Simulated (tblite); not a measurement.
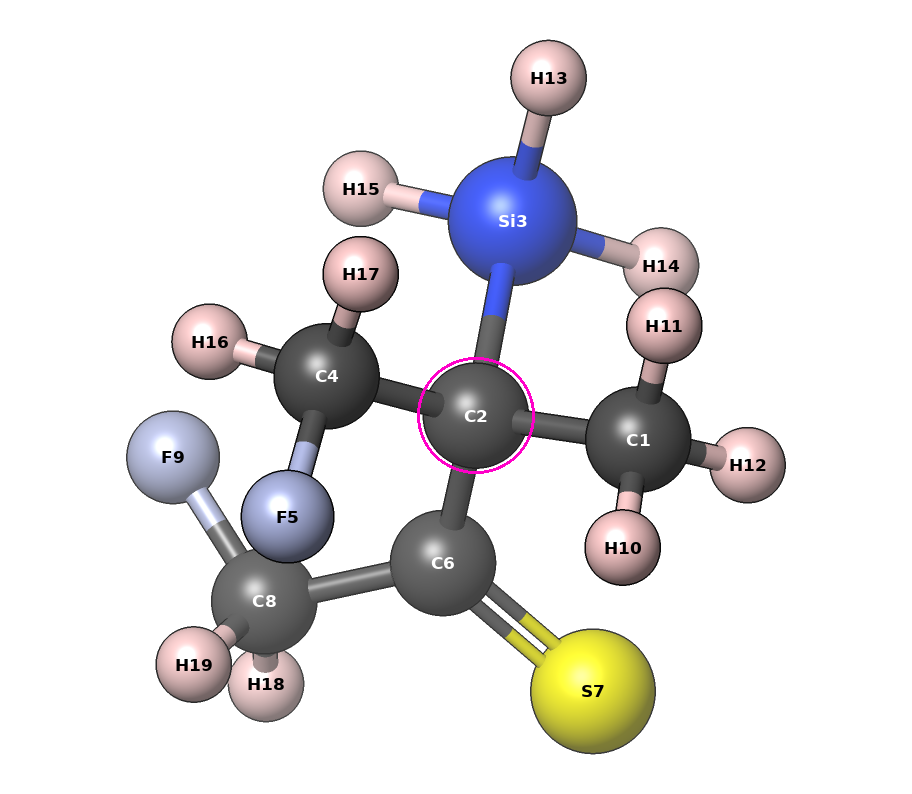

Distant atoms are faded towards the background colour. Circles mark the stereogenic atoms. The computed structure is the end point of a GFN2-xTB optimisation. A GFN2-xTB frequency run at this geometry shows a minimum.

### Assign CIP descriptors.

C2: S (priorities Si3 > C6 > C4 > C1).

### Write the isomeric SMILES.

C[C@]([SiH3])(CF)C(=S)CF

The GFN2-xTB harmonic vibrations run behind this (19 atoms in its input) took 1.5 s of wall time on one thread of Arm Neoverse N1, with a peak memory of 0.18 GiB. The host was shared, so the time is rough.
